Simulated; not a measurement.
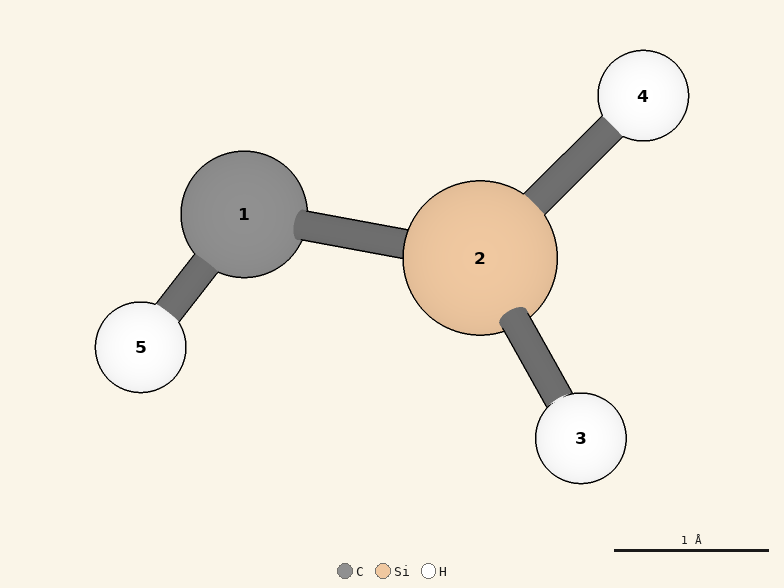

The atoms are numbered. State: charge −1, singlet. The geometry was computed by an optimisation with PBE0-D4/def2-TZVPD. No frequency run is at hand to confirm it as a minimum.

List the bonds and their lengths.

| bond | length (Å) |
| --- | --- |
| C1–Si2 | 1.713 |
| C1–H5 | 1.104 |
| Si2–H3 | 1.529 |
| Si2–H4 | 1.503 |

Run time: the PBE0-D4/def2-TZVPD run behind this (5 atoms in its input) took 9.5 s (wall time) on 2 threads of Arm Neoverse V1. The host was shared, so the time is rough. The program was a development build.
